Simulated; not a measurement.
# CH$_{4}$NOSi (charge +1): geometry relaxation

System: CH$_{4}$NOSi, charge +1.
Method: RKS BHLYP-D4/def2-SVP.

It belongs to a series of runs on one base structure; here: end point A relaxed.

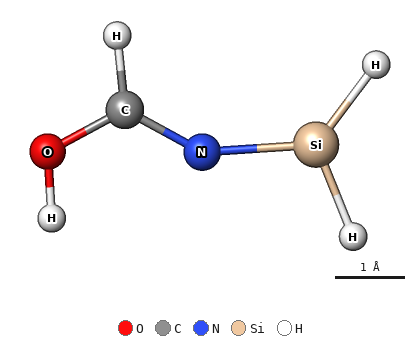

Fig. 1: The starting structure (ball-and-stick view, seen on its broad side). Bond lengths as drawn: C–H 1.09 Å, C–N 1.29 Å, C–O 1.28 Å, H–O 0.98 Å, H–Si 1.45 to 1.46 Å and N–Si 1.66 Å.

### Input
```yaml
crystal:
  periodic: [false, false, false]
  atoms:
    - { symbol: O, position_ang: [-1.61851, 1.37725, 0.58491] }
    - { symbol: C, position_ang: [-0.41787, 1.0304, 0.32162] }
    - { symbol: "N", position_ang: [-0.10087, -0.16685, -0.02723] }
    - { symbol: Si, position_ang: [1.0993, -1.22365, -0.47208] }
    - { symbol: H, position_ang: [-2.28126, 0.66296, 0.50089] }
    - { symbol: H, position_ang: [0.28893, 1.8568, 0.42912] }
    - { symbol: H, position_ang: [2.52717, -1.00899, -0.66479] }
    - { symbol: H, position_ang: [0.5031, -2.52791, -0.67245] }
total_charge: 1
basis:
  gaussian: { orbitals: def2-SVP }
hamiltonian:
  xc: bhlyp
  dispersion: d4
relax:
  f_tol: 0.02
  max_steps: 50
```

Machine: 1 CPU thread, shared host.

Launch command:
```bash
dft run input.yaml --threads 1 --pin off --max-ram 2048MiB --backend cpu --events-out ev --progress --plain --runs-dir out
```

### The program's output
```
Error: YAML parse error: error: line 16 column 7: hamiltonian.xc: unknown variant `bhlyp`, expected one of `lda`, `lda-pw`, `pw92`, `pbe`, `pbesol`, `rpbe`, `revpbe`, `blyp`, `pbe0`, `revpbe0`, `b3lyp`, `b3lyp5`, `hse06`, `wpbeh`, `hiss`, `lc_wpbe`, `cam_b3lyp`, `hf`, `r2scan`, `r2scanh`, `r2scan0`, `r2scan50`
  --> <input>:16:7
   |
14 |   gaussian: { orbitals: def2-SVP }
15 | hamiltonian:
16 |   xc: bhlyp
   |       ^ hamiltonian.xc: unknown variant `bhlyp`, expected one of `lda`, `lda-pw`, `pw92`, `pbe`, `pbesol`, `rpbe`, `revpbe`, `blyp`, `pbe0`, `revpbe0`, `b3lyp`, `b3lyp5`, `hse06`, `wpbeh`, `hiss`, `lc_wpbe`, `cam_b3lyp`, `hf`, `r2scan`, `r2scanh`, `r2scan0`, `r2scan50`
17 |   dispersion: d4
18 | relax:
   |
```

### What the run reported

```csv
quantity,value
outcome,refused by the program
```

The program refused the input: “YAML parse error: error: line 16 column 7: hamiltonian.xc: unknown variant `bhlyp`, expected one of `lda`, `lda-pw`, `pw92`, `pbe`, `pbesol`, `rpbe`, `revpbe`, `blyp`, `pbe0`, `revpbe0`, `b3lyp`, `b3lyp5`, `hse06`, `wpbeh`, `hiss`, `lc_wpbe`, `cam_b3lyp`, `hf`, `r2scan`, `r2scanh`, `r2scan0`, `r2scan50` --> …”

Run time: the BHLYP-D4/def2-SVP relaxation behind this (8 atoms in its input) lasted 0.01 s of wall time on one thread (processor not recorded). The program was a development build.
